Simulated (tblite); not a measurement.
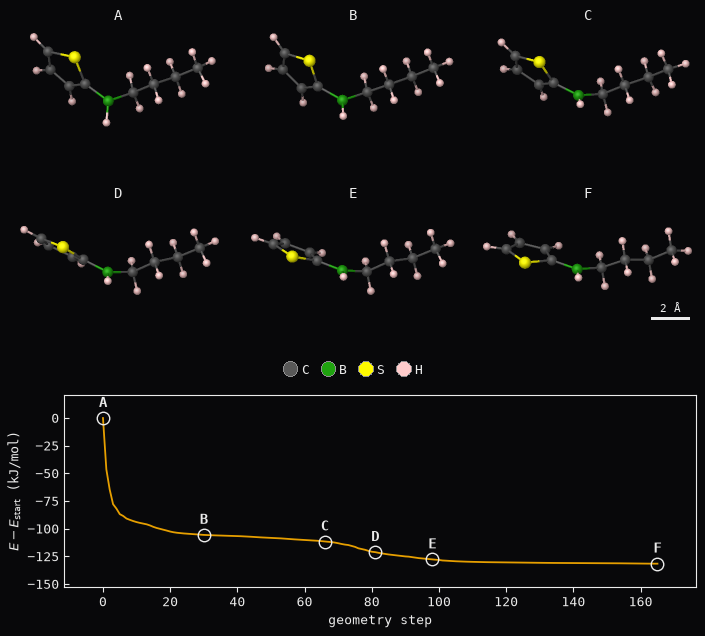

Frames of a relaxation of C8H13BS, marked on the history of the run. A ball-and-stick model, seen at a tilt.

Computed with tblite, GFN2-xTB geometry optimisation, gas phase. 

Question: What happens along the run?

Answer: Over 165 geometry steps the energy falls by 131.6 kJ/mol. The largest move after the best rigid fit is that of an H atom, 2.01 Å. By element the largest moves are H 2.01 Å, S 1.80 Å, C 1.21 Å, B 0.56 Å. Near-neighbour distances that change, for instance: C–S 1.882 → 1.708 Å, C–S 1.824 → 1.751 Å, C–C 1.335 → 1.403 Å, C–H 1.125 → 1.076 Å. Among the angles between lasting bonds that change: C–B–C 112.9° → 121.7°, C–C–C 103.7° → 112.4°, S–C–H 127.5° → 119.8°. Cost: 2.8 s on 1 thread of Arm Neoverse N1 (shared host). From step 0 to 30: an H atom moves most (0.64 Å), energy −105.6 kJ/mol. From step 30 to 66: an H atom moves most (0.70 Å), energy −5.98 kJ/mol. From step 66 to 81: an H atom moves most (0.74 Å), energy −9.57 kJ/mol. From step 81 to 98: an H atom moves most (0.61 Å), energy −6.64 kJ/mol. From step 98 to 165: an H atom moves most (0.48 Å), energy −3.79 kJ/mol.

| step | E − E(0), kJ/mol |
| --- | --- |
| 0 | 0.00 |
| 1 | -46.35 |
| 2 | -64.64 |
| 3 | -77.82 |
| 4 | -81.81 |
| 5 | -86.81 |
| 6 | -88.43 |
| 7 | -90.78 |
| 8 | -91.97 |
| 9 | -93.06 |
| 10 | -93.98 |
| 18 | -100.87 |
| 26 | -104.71 |
| 34 | -106.04 |
| 43 | -107.05 |
| 51 | -108.41 |
| 59 | -110.00 |
| 67 | -111.81 |
| 75 | -116.37 |
| 83 | -122.21 |
| 92 | -125.68 |
| 100 | -128.20 |
| 108 | -129.73 |
| 116 | -130.28 |
| 124 | -130.54 |
| 132 | -130.86 |
| 141 | -130.98 |
| 149 | -131.08 |
| 157 | -131.38 |
| 165 | -131.55 |
